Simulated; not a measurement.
**Simulated STM of Co monolayer on Be(0001), started antiferromagnetic**

Wanted: filled- and empty-state images of Co monolayer on Be(0001), started antiferromagnetic.

Calculated with an electronic-structure code; plane-wave DFT, PBE, built-in PAW, in the first sound run; inputs show where later runs differ.

In doubt: warnings of the run leave room for a lower electronic state, so energies may not be the lowest and differences between runs may mislead.

**1. Starting point**

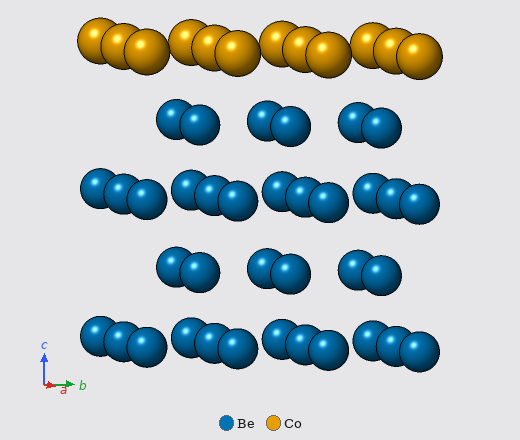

Start, viewed from the side, with the c axis up; beryllium blue, cobalt orange. 1×3×1 cells are drawn. Some periodic images of atoms are drawn too.

The cell holds 10 atoms: 8 Be and 2 Co. Cell: a = 4.580 Å, b = 2.290 Å, c = 24.177 Å, α = 90.0°, β = 90.0°, γ = 60.0°. Vacuum lies along c.

**2. Relaxing the slab**

The structure is relaxed first, because levels and dipoles at a surface follow the positions of the outer atoms.

The input, input.yaml:

```yaml
crystal:
  lattice:
    - [4.58, 0.0, 0.0]
    - [1.145, 1.9831981747, 0.0]
    - [0.0, 0.0, 24.17686]
  atoms:
    - { symbol: Be, position: [0.0, 0.0, 0.3515758457] }
    - { symbol: Be, position: [0.5, 0.0, 0.3515758457] }
    - { symbol: Be, position: [0.33333333, 0.66666667, 0.4257879228] }
    - { symbol: Be, position: [0.83333333, 0.66666667, 0.4257879228] }
    - { symbol: Be, position: [0.0, 0.0, 0.5] }
    - { symbol: Be, position: [0.5, 0.0, 0.5] }
    - { symbol: Be, position: [0.33333333, 0.66666667, 0.5742120772] }
    - { symbol: Be, position: [0.83333333, 0.66666667, 0.5742120772] }
    - { symbol: Co, position: [0.0, 0.0, 0.6484241543], spin: 3.0 }
    - { symbol: Co, position: [0.5, 0.0, 0.6484241543], spin: -3.0 }
magnetization:
  spin_polarized: true
kpoints:
  mp_grid: { grid: [7, 14, 1] }
hamiltonian:
  xc: pbe
scf:
  occupations: { method: fermi_dirac, width: 0.1 }
  convergence: { dr2_threshold: 1.0e-08 }
efield:
  axis: 3
  dipole_correction: true
  ramp_position: 0.97
  ramp_width: 0.06
relax:
  f_tol: 0.015
  max_steps: 90
  constraints: [{ sites: [0, 1, 2, 3] }]
output:
  write_potential: true
  write_density: true
  volumetric_format: npy
```

Run with:

```
dft run input.yaml --threads 4 --pin off --max-ram 6144MiB --backend cpu --events-out ev --progress --plain --runs-dir out
```

Numbers of over 12 decimals in the logs are rounded to 6 here.

Output:

```text
Engine: dft, x86_64-unknown-linux-gnu
Pseudopotentials: kind: paw
Pseudopotential: Be, paw, valence charge 2, recommended cutoff 420 eV (normal), Be.paw
Pseudopotential: Co, paw, valence charge 17, recommended cutoff 420 eV (normal), Co.paw
Functional definition: PBE
  parameter kappa = 0.804
  parameter beta = 0.066725
  exchange = pbe_x(kappa = kappa, mu = beta*pi^2/3)
  correlation = pbe_c(beta = beta)
Crystal: 10 atoms, lattice volume = 219.600 Å³
Basis set: ecut = 420 eV, 4315 PW (Γ), exchange–correlation on 64×32×324 points (8 copies of the dense FFT grid, shifted against one another)
Bands: 38, of which v1, the nominal top of the filled ones, is band 25 counted from 1 (24 counted from 0)
Symmetry: 2 space group operations
k-points: 32 of 98 (time reversal used)
Non-local potential: Be, projectors of the file, l = 0: 2, l = 1: 2, l = 2: 1
Non-local potential: Co, projectors of the file, l = 0: 3, l = 1: 2, l = 2: 3, l = 3: 1
PAW form: soft (Blöchl's): semilocal exchange-correlation on the pseudo side does not see the compensation charge
PAW one-centre angular grid: Be, 110 points (default); XC on 64 Gauss nodes
PAW one-centre angular grid: Co, 590 points (default); XC on 64 Gauss nodes
Initial density: superposition of atomic densities (neutral atoms: chi_scale 0, normalization atom)
Starting moments: Σ|m| = 6 μB on 2 of 10 sites
Initial wavefunctions: pseudopotential atomic-orbital guess
Functional: x = pbe(κ = 0.804, μ = 0.219515), c = pbe(β = 0.066725)
SCF iter   1: F=—  HF=-10991.800822 eV  |F-HF|=—  |Δ(HF+E_count)|=         —  Δρ=3.96e-2 (↑3.96e-2 ↓3.96e-2)  dr2=3.12e1  dr2_m=1.08e0  M=-0.000 μB ∫|m|=4.864 μB  β_m=0.30  ethr=3.10e-3  p=0.000 e·Å  D=3.64e-7 V/Å  ΔV_dip=-0.00 eV  dr2_dipole=5.21e0  V_vac-E_F(+/−)=8.42/8.42 eV  ⟨swp⟩=12.7  Hψ=19169  notcnv=0  defer=106
Mixer restart at iter 1: flushing history
efield: sawtooth ramp at fractional position 0.9700 (set: `efield.ramp_position`, or a place that a band, a saddle search or an elastic batch's reference lends), width 0.0600; the density the first Hamiltonian is built on has a dipole p = 0.000 e·Å; the dipole correction subtracts the counter field D = 3.64e-7 V/Å, which shifts the + side's vacuum level by -0.00 eV against the − side's; the planar-averaged density in the ramp window peaks in size at 1.3e-5 e/Å³
preconditioner: auto → LDOS  [metal: Δε(μ)=0.003 eV  Ē_g=8.133 eV  σ=0.100 eV  W_gap=0.01  n_scr=38 (ndim 8)  ℏωp=14.6 eV  f_vac=0.527  D(μ)=4.75/eV (n_scr^D=32)]
spin=Collinear: LDOS preconditioning applied to the charge; magnetization (m = ρ↑ − ρ↓) channel mixes plain (no charge-response kernel on spin).
SCF iter   2: F=—  HF=-10990.308502 eV  |F-HF|=—  |Δ(HF+E_count)|=    1.49e0  Δρ=3.05e-2 (↑3.05e-2 ↓3.05e-2)  dr2=1.21e1  dr2_m=1.18e0  M=0.000 μB ∫|m|=4.494 μB  β_m=0.61  ethr=3.10e-3  p=0.010 e·Å  D=8.53e-3 V/Å  ΔV_dip=-0.21 eV  dr2_dipole=2.28e0  V_vac-E_F(+/−)=7.00/7.20 eV  ⟨swp⟩=2.6  Hψ=4435  notcnv=0  defer=158
density mixer auto → msr1: a metal under ldos (density of states about μ 1.53 of a free-electron gas's, 38 screened modes)
SCF iter   3: F=—  HF=-10991.183248 eV  |F-HF|=—  |Δ(HF+E_count)|=   8.75e-1  Δρ=2.20e-2 (↑2.20e-2 ↓2.20e-2)  dr2=1.38e-1  dr2_m=9.40e-1  M=0.000 μB ∫|m|=3.377 μB  β_m=0.81  ethr=3.10e-3  p=0.007 e·Å  D=5.51e-3 V/Å  ΔV_dip=-0.13 eV  dr2_dipole=1.01e-2  V_vac-E_F(+/−)=5.07/5.20 eV  ⟨swp⟩=4.4  Hψ=4776  notcnv=0  defer=156
SCF iter   4: F=—  HF=-10992.147998 eV  |F-HF|=—  |Δ(HF+E_count)|=         —  Δρ=3.75e-2 (↑3.75e-2 ↓3.75e-2)  dr2=2.19e-1  dr2_m=2.80e0  M=0.000 μB ∫|m|=1.795 μB  β_m=1.00  ethr=2.75e-4  p=0.010 e·Å  D=8.33e-3 V/Å  ΔV_dip=-0.20 eV  dr2_dipole=5.09e-4  V_vac-E_F(+/−)=4.95/5.15 eV  ⟨swp⟩=3.0  Hψ=5685  notcnv=0  defer=195  κ⁻¹=5.1e-3(r=2)
SCF iter   5: F=—  HF=-10991.987650 eV  |F-HF|=—  |Δ(HF+E_count)|=   1.60e-1  Δρ=9.31e-3 (↑9.31e-3 ↓9.31e-3)  dr2=1.53e-1  dr2_m=1.62e-1  M=0.000 μB ∫|m|=1.232 μB  β_m=0.81  ethr=1.00e-4  p=0.008 e·Å  D=6.94e-3 V/Å  ΔV_dip=-0.17 eV  dr2_dipole=1.74e-2  V_vac-E_F(+/−)=5.07/5.24 eV  ⟨swp⟩=3.1  Hψ=5471  notcnv=0  defer=195
SCF iter   6: F=—  HF=-10992.004212 eV  |F-HF|=—  |Δ(HF+E_count)|=   1.66e-2  Δρ=5.02e-3 (↑5.02e-3 ↓5.02e-3)  dr2=1.34e-1  dr2_m=1.43e-2  M=0.000 μB ∫|m|=0.955 μB  β_m=0.77  ethr=1.00e-4  p=0.000 e·Å  D=8.20e-5 V/Å  ΔV_dip=-0.00 eV  dr2_dipole=6.28e-3  V_vac-E_F(+/−)=5.23/5.23 eV  ⟨swp⟩=2.4  Hψ=4847  notcnv=0  defer=187
SCF iter   7: F=—  HF=-10991.993462 eV  |F-HF|=—  |Δ(HF+E_count)|=   1.07e-2  Δρ=4.26e-3 (↑4.26e-3 ↓4.25e-3)  dr2=1.29e-1  dr2_m=5.49e-3  M=0.000 μB ∫|m|=0.740 μB  β_m=0.59  ethr=1.00e-4  p=0.018 e·Å  D=1.45e-2 V/Å  ΔV_dip=-0.35 eV  dr2_dipole=2.67e-2  V_vac-E_F(+/−)=4.89/5.24 eV  ⟨swp⟩=2.5  Hψ=4865  notcnv=0  defer=187
SCF iter   8: F=—  HF=-10991.972541 eV  |F-HF|=—  |Δ(HF+E_count)|=   2.09e-2  Δρ=1.12e-3 (↑1.12e-3 ↓1.12e-3)  dr2=2.52e-3  dr2_m=2.14e-3  M=0.000 μB ∫|m|=0.721 μB  β_m=0.80  ethr=1.00e-4  p=0.003 e·Å  D=2.09e-3 V/Å  ΔV_dip=-0.05 eV  dr2_dipole=1.09e-3  V_vac-E_F(+/−)=5.18/5.23 eV  ⟨swp⟩=3.2  Hψ=5240  notcnv=0  defer=187
SCF iter   9: F=—  HF=-10991.974683 eV  |F-HF|=—  |Δ(HF+E_count)|=   2.14e-3  Δρ=2.86e-4 (↑2.86e-4 ↓2.86e-4)  dr2=2.38e-3  dr2_m=5.28e-5  M=-0.000 μB ∫|m|=0.600 μB  β_m=0.74  ethr=5.04e-6  p=0.007 e·Å  D=5.93e-3 V/Å  ΔV_dip=-0.14 eV  dr2_dipole=5.40e-4  V_vac-E_F(+/−)=5.08/5.22 eV  ⟨swp⟩=3.7  Hψ=5640  notcnv=0  defer=187
SCF iter  10: F=—  HF=-10991.974532 eV  |F-HF|=—  |Δ(HF+E_count)|=   1.51e-4  Δρ=7.78e-5 (↑7.77e-5 ↓7.78e-5)  dr2=2.01e-4  dr2_m=5.16e-6  M=-0.000 μB ∫|m|=0.585 μB  β_m=0.79  ethr=4.75e-6  p=0.005 e·Å  D=4.12e-3 V/Å  ΔV_dip=-0.10 eV  dr2_dipole=7.33e-5  V_vac-E_F(+/−)=5.12/5.22 eV  ⟨swp⟩=1.8  Hψ=2995  notcnv=0  defer=187
SCF iter  11: F=—  HF=-10991.974552 eV  |F-HF|=—  |Δ(HF+E_count)|=   2.05e-5  Δρ=3.96e-5 (↑3.95e-5 ↓3.96e-5)  dr2=7.30e-6  dr2_m=1.46e-6  M=-0.000 μB ∫|m|=0.589 μB  β_m=0.79  ethr=4.02e-7  p=0.004 e·Å  D=3.68e-3 V/Å  ΔV_dip=-0.09 eV  dr2_dipole=4.27e-8  V_vac-E_F(+/−)=5.14/5.23 eV  ⟨swp⟩=2.4  Hψ=3543  notcnv=0  defer=187
SCF iter  12: F=—  HF=-10991.974552 eV  |F-HF|=—  |Δ(HF+E_count)|=   2.04e-9  Δρ=1.69e-5 (↑1.66e-5 ↓1.69e-5)  dr2=1.45e-6  dr2_m=3.55e-7  M=-0.000 μB ∫|m|=0.587 μB  β_m=0.90  ethr=1.46e-8  p=0.005 e·Å  D=3.73e-3 V/Å  ΔV_dip=-0.09 eV  dr2_dipole=2.80e-7  V_vac-E_F(+/−)=5.14/5.23 eV  ⟨swp⟩=3.0  Hψ=5030  notcnv=0  defer=187
[...]
SCF iter   5: F=—  HF=-10992.036027 eV  |F-HF|=—  |Δ(HF+E_count)|=   3.49e-5  Δρ=7.28e-5 (↑6.36e-5 ↓7.28e-5)  dr2=2.52e-5  dr2_m=1.01e-6  M=2.245 μB ∫|m|=2.600 μB  β_m=0.74  ethr=3.22e-8  p=0.005 e·Å  D=3.85e-3 V/Å  ΔV_dip=-0.09 eV  dr2_dipole=6.96e-8  V_vac-E_F(+/−)=5.14/5.23 eV  ⟨swp⟩=3.0  Hψ=5149  notcnv=0  defer=203
SCF iter   6: F=—  HF=-10992.036023 eV  |F-HF|=—  |Δ(HF+E_count)|=   4.17e-6  Δρ=5.96e-5 (↑5.96e-5 ↓1.67e-5)  dr2=2.01e-5  dr2_m=2.05e-6  M=2.243 μB ∫|m|=2.598 μB  β_m=0.61  ethr=3.22e-8  p=0.005 e·Å  D=3.88e-3 V/Å  ΔV_dip=-0.09 eV  dr2_dipole=7.98e-6  V_vac-E_F(+/−)=5.14/5.23 eV  ⟨swp⟩=2.1  Hψ=4065  notcnv=0  defer=203
SCF iter   7: F=—  HF=-10992.036021 eV  |F-HF|=—  |Δ(HF+E_count)|=   2.40e-6  Δρ=1.04e-5 (↑1.04e-5 ↓9.20e-6)  dr2=5.06e-7  dr2_m=1.68e-7  M=2.243 μB ∫|m|=2.598 μB  β_m=0.81  ethr=3.22e-8  p=0.005 e·Å  D=3.81e-3 V/Å  ΔV_dip=-0.09 eV  dr2_dipole=1.87e-7  V_vac-E_F(+/−)=5.14/5.23 eV  ⟨swp⟩=2.2  Hψ=3176  notcnv=0  defer=203
SCF iter   8: F=—  HF=-10992.036022 eV  |F-HF|=—  |Δ(HF+E_count)|=   8.11e-7  Δρ=6.24e-6 (↑6.24e-6 ↓4.59e-6)  dr2=1.52e-7  dr2_m=4.30e-8  M=2.243 μB ∫|m|=2.598 μB  β_m=0.75  ethr=1.01e-9  p=0.005 e·Å  D=3.82e-3 V/Å  ΔV_dip=-0.09 eV  dr2_dipole=2.98e-9  V_vac-E_F(+/−)=5.14/5.23 eV  ⟨swp⟩=2.9  Hψ=4698  notcnv=0  defer=203
SCF iter   9: F=—  HF=-10992.036022 eV  |F-HF|=—  |Δ(HF+E_count)|=   2.14e-9  Δρ=2.59e-6 (↑2.59e-6 ↓2.47e-6)  dr2=9.02e-8  dr2_m=9.18e-9  M=2.243 μB ∫|m|=2.598 μB  β_m=0.83  ethr=3.03e-10  p=0.005 e·Å  D=3.80e-3 V/Å  ΔV_dip=-0.09 eV  dr2_dipole=4.18e-8  V_vac-E_F(+/−)=5.14/5.23 eV  ⟨swp⟩=2.2  Hψ=3647  notcnv=0  defer=203
SCF iter  10: F=—  HF=-10992.036022 eV  |F-HF|=—  |Δ(HF+E_count)|=   2.34e-8  Δρ=1.29e-6 (↑1.29e-6 ↓8.39e-7)  dr2=8.51e-9  dr2_m=2.03e-9  M=2.243 μB ∫|m|=2.598 μB  β_m=0.71  ethr=1.80e-10  p=0.005 e·Å  D=3.81e-3 V/Å  ΔV_dip=-0.09 eV  dr2_dipole=3.04e-9  V_vac-E_F(+/−)=5.14/5.23 eV  ⟨swp⟩=2.3  Hψ=3150  notcnv=0  defer=203
SCF iter  11: F=-10992.036022 eV  HF=-10992.036022 eV  |F-HF|=3.95e-9  |Δ(HF+E_count)|=   1.20e-8  Δρ=8.26e-7 (↑3.05e-7 ↓8.26e-7)  dr2=9.89e-10  dr2_m=5.94e-10  M=2.243 μB ∫|m|=2.598 μB  ethr=1.70e-11  p=0.005 e·Å  D=3.81e-3 V/Å  ΔV_dip=-0.09 eV  dr2_dipole=1.09e-10  V_vac-E_F(+/−)=5.14/5.23 eV  ⟨swp⟩=7.3  Hψ=14889  notcnv=0
the starting moments were not kept: 1 of 2 ended reversed and 1 kept their direction, counting a site from 0.1 μB. The largest reversed, site 9 (counted from 0, in the order of the report's site_moments_mub), started with -3.0 μB and closes at +1.1e0 μB in its sphere. The starting moments cancel, and the net magnetisation is 2.3e0 μB in size, over 0.1 of its absolute magnetisation of 2.5e0 μB.
SCF 7 converged in 11 iterations: F = -10992.036022 eV  dr2 = 9.89e-10
relax step   7: F+E_penalty+E_count = -10992.03602160 eV  Δ(F+E_penalty+E_count) = -1.950e-3 eV  max|allowed force component| = 4.442e-3 eV/Å  Δτ_max = 0.0322 Å  (11 SCF iters, accepted)
NSCF: frozen V_eff on 32 k-points
the band table was solved once a step of the walk had ended and its energy, with any forces and stress, was formed, with the checks that follow a solve (15379 applications of the Hamiltonian). They found nothing against the state; the energy, forces and stress were not computed again (output.eigenvalues in the input reference)
solved again in the potential of the output density, not every published eigenvalue holds within its bar: in spin ↑, 13 eigenvalues moved, the lowest at band 36; the one that moved furthest (k=26, band 37), published at 9.182 eV, moved by -0.0037 eV, against a bar of 0.0032 eV; in spin ↓, 13 eigenvalues moved, the lowest at band 35; the one that moved furthest (k=26, band 37), published at 9.185 eV, moved by -0.0036  [...]
WARN: The output density's exchange-correlation potential varies sharply where the density is thin. Do not read a vacuum level from v_tot or v_xc, or from such a field of the output density. On a cell that repeats whose density bears no net charge and no dipole along the vacuum's axis use v_es (v_loc + v_h of the components); under efield.dipole_correction with no amplitude use v_es + v_field, which holds any externa [...]
SCF converged after 11 iterations
Magnetization: 2.2433 μB (26.1216 up, 23.8784 down)
Absolute magnetization: 2.6002 μB (∫|ρ↑−ρ↓|, with the PAW one-centre terms)
Spin contamination: 0.0954 ħ² per cell (⟨S²⟩ above its minimum at these occupations)
Per-site moments (μB) at R_I (Å): [(0.000162245, 0.919351), (0.000162603, 0.919351), (0.00140576, 0.919351), (0.00140558, 0.919351), (0.014922, 0.922463), (0.014922, 0.922466), (-0.00792176, 0.927370), (-0.00791988, 0.927354), (1.140099, 0.931280), (1.140089, 0.931273)]
Free energy (F): -10992.036022 eV
Harris-Foulkes:  -10992.036022 eV  (|F-HF|=3.95e-9)
Internal energy: -10991.886405 eV  (E = F + TS)
E sigma→0 (E₀):  -10991.961213 eV
Entropy (-TS):   -0.149616 eV (-14.962 meV/atom)
Fermi energy:    0.967441 eV
Dipole field:    D = 0.003823 V/Å  (p = 0.004640 e·Å, saw-weighted, corrected)
Work function:   Φ+ = 5.1402 eV   Φ− = 5.2325 eV
Levels:          The Fermi level and band energies are counted from a zero that moves with the ramp; work functions are not
--- Per-component energies (eV) ---
  E_band       = -1145.844279
  E_kinetic    = 1076.161933
  E_local      = -57555.220618  (includes V_loc(G=0)·N_el)
  E_nonlocal   = 945.731785
  E_hartree    = 27978.682025
  E_xc         = -474.432570
  E_vxc        = -574.422305  (∫ρ·V_xc dr)
  E_paw        = -3509.806547  (= ΣΔE_a)
  E_vpaw       = -995.039654  (= ΣTr[D̂ρ^β])
  E_aug_tail   = 0.000181  (compensation charges beyond the density's cutoff)
  E_efield     = 0.000009  (sawtooth field / dipole correction)
  E_vefield    = -0.421702  (∫n·V_field dr)
  E_ewald      = 20546.997396
  E_smearing   = -0.149616  (= −TS)
  E_closure    = -0.000000  (closes the sum)
  Σ components = -10992.036022   (vs F -10992.036022, Δ=0.00e0)
--- Forces (eV/Å), atoms counted from 1 ---
  atom   1  Be    -0.00048638     0.00028081    -0.09024045
  atom   2  Be    -0.00048874     0.00028217    -0.09023211
  atom   3  Be    -0.00410911     0.00237240     0.09247446
  atom   4  Be    -0.00412369     0.00238081     0.09245321
  atom   5  Be     0.00111838    -0.00064570    -0.00396578
  atom   6  Be     0.00113313    -0.00065421    -0.00402362
  atom   7  Be     0.00088111    -0.00050871     0.00419156
  atom   8  Be     0.00099745    -0.00057588     0.00444161
  atom   9  Co     0.00251236    -0.00145051    -0.00255852
  atom  10  Co     0.00256899    -0.00148321    -0.00255347
  max |Σ_I F_I| component: 1.31e-5 eV/Å
--- Band table (eV; the first three rows and the last of 64) ---
  k-point 0 ↑: bands = [... 21 lower, -1.0091, -0.3258, -0.3235, 0.2154, 0.2156, 0.2367, 1.2965, 2.0458, ... 9 higher]
  k-point 1 ↑: bands = [... 21 lower, -0.7349, -0.6526, -0.4349, 0.1692, 0.1885, 0.6206, 0.7374, 2.5432, ... 9 higher]
  k-point 2 ↑: bands = [... 21 lower, -0.9366, -0.7209, -0.5884, -0.0803, 0.1130, 0.7601, 1.3095, 3.0981, ... 9 higher]
  k-point 31 ↓: bands = [... 21 lower, -0.5364, 0.4664, 0.4664, 1.1191, 1.1191, 1.2812, 1.2812, 3.0975, ... 9 higher]
--- Relaxed structure (7 steps of the walk, 6 accepted, 0 SCFs on fresh bases) ---
  F+E_penalty+E_count = -10992.03602160 eV   max|allowed force component| = 4.442e-3 eV/Å
  atoms:
    - { symbol: Be, position: [0.0, 0.0, 0.351576] }
    - { symbol: Be, position: [0.5, 0, 0.351576] }
    - { symbol: Be, position: [0.33333333, 0.66666667, 0.425788] }
    - { symbol: Be, position: [0.83333333, 0.66666667, 0.425788] }
    - { symbol: Be, position: [-0.000651493, 0.000651493, 0.500426] }
    - { symbol: Be, position: [0.499347, 0.000652631, 0.500427] }
    - { symbol: Be, position: [0.332147, 0.667853, 0.575699] }
    - { symbol: Be, position: [0.832144, 0.667856, 0.575697] }
    - { symbol: Co, position: [-0.00191604, 0.00191604, 0.651433] }
    - { symbol: Co, position: [0.498084, 0.00191593, 0.651434] }
```

The job ended after 80 s (4 threads of AMD EPYC 9R14 (Zen 4), shared host; peak memory 0.89 GiB; 5.1 min of CPU time).

Step by step:

```tsv
step	energy less that of the first step (eV)	largest force component (eV/Å)
1	0.0000	0.3556
2	-0.0130	0.2107
3	-0.0375	0.2886
4	-0.0473	0.2601
5	0.0211	0.7437
6	-0.0595	0.0405
7	-0.0615	0.0044
```

Relaxation step 5 was tried and not accepted.

The run keeps the 2 symmetry operations that it works with, so distortions that break them were not tested.

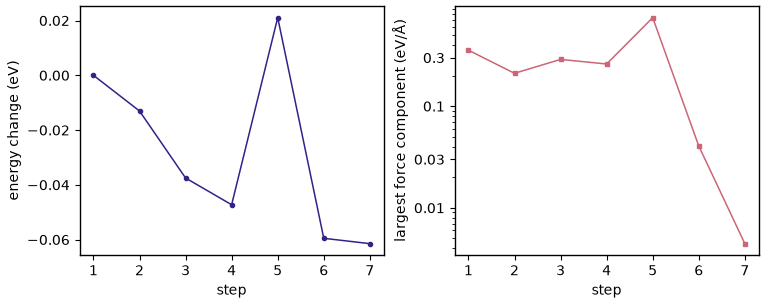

Energy and largest force along the relaxation.

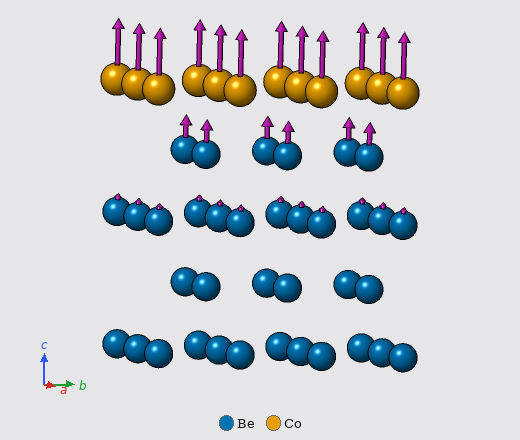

Displacements in the relaxation, exaggerated; the longest in the cell stands for 0.07 Å. 1×3×1 cells are drawn. Some periodic images of atoms are drawn too.

The atoms that moved most (Å):

```tsv
atom	dx	dy	dz	length
Co10	-0.007	0.004	0.073	0.073
Co9	-0.007	0.004	0.073	0.073
Be7	-0.004	0.002	0.036	0.036
Be8	-0.004	0.002	0.036	0.036
Be6	-0.002	0.001	0.010	0.011
Be5	-0.002	0.001	0.010	0.011
```

This step gave:

```yaml
energy_at_zero_smearing: -10991.9612 eV
total_moment: 2.243 μB
work_function_upper_face: 5.140 eV
work_function_lower_face: 5.233 eV
dipole_along_the_normal: 0.004640 e·Å
step_between_the_vacuum_levels: -0.09239 eV
```

Site moment by atom:

```tsv
atom	site moment (μB)
Be1	0.00
Be2	0.00
Be3	0.00
Be4	0.00
Be5	0.01
Be6	0.01
Be7	-0.01
Be8	-0.01
Co9	1.14
Co10	1.14
```

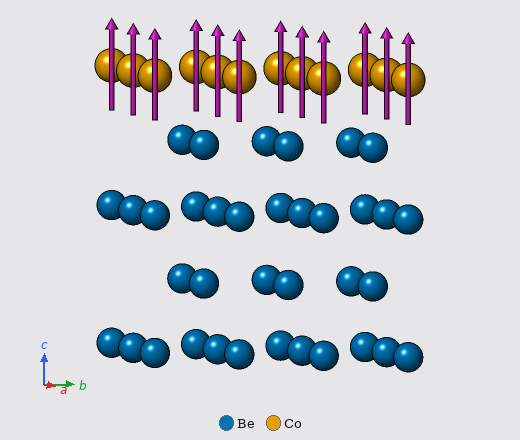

Site moment as arrows, the longest 1.14 μB. Up and down stand for the sign. Arrows give size and sign along the axis of quantisation, drawn up and down the page. 1×3×1 cells are drawn. Some periodic images of atoms are drawn too.

The relaxation took 7 steps and lowered the energy by 0.061 eV; the largest force on the free atoms ends at 0.0044 eV/Å.

The work function of the upper face is 5.14 eV.

[end of part 1 of 4]

[Logs are printed without paths, hosts, clocks, repeated set-up lines and the standing remarks that a program may print on its own settings, such as how far it seeks lower states.]

[Hosts, paths, dates, database ids (printed as entryN), source tags and the programs' standing remarks are cut or masked in the printed files.]
